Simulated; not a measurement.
# Neighbours in LuP, shell by shell

LuP (space group P6₃/mmc, No. 194); a = 4.628 Å and c = 5.395 Å. Cell and atoms were relaxed with PBEsol.

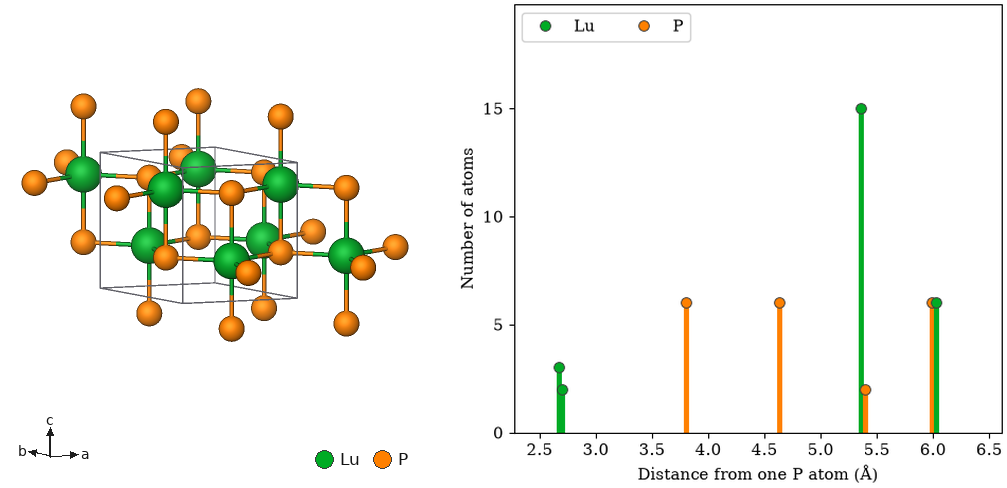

Counting outward from one P, the atoms come in shells: 3 Lu at 2.67 Å, 2 Lu at 2.70 Å, 6 P at 3.80 Å and 6 P at 4.63 Å. These are the distances at which a pair distribution function of the crystal peaks. The nearest other P atoms lie 3.80 Å away, 1.42 times as far as the first shell.

| distance (Å) | element | atoms |
| --- | --- | --- |
| 2.672 | Lu | 3 |
| 2.698 | Lu | 2 |
| 3.797 | P | 6 |
| 4.628 | P | 6 |
| 5.354 | Lu | 15 |
| 5.395 | P | 2 |
| 5.986 | P | 6 |
| 6.021 | Lu | 6 |

This arrangement was built for the calculation; it isn't taken from a measured crystal.

The run (cell relaxation, PBEsol, LuP, 4 atoms, k-mesh 12×12×8, cutoff 420 eV) took 1.9 min on 2 threads of Arm Neoverse V1, shared host.
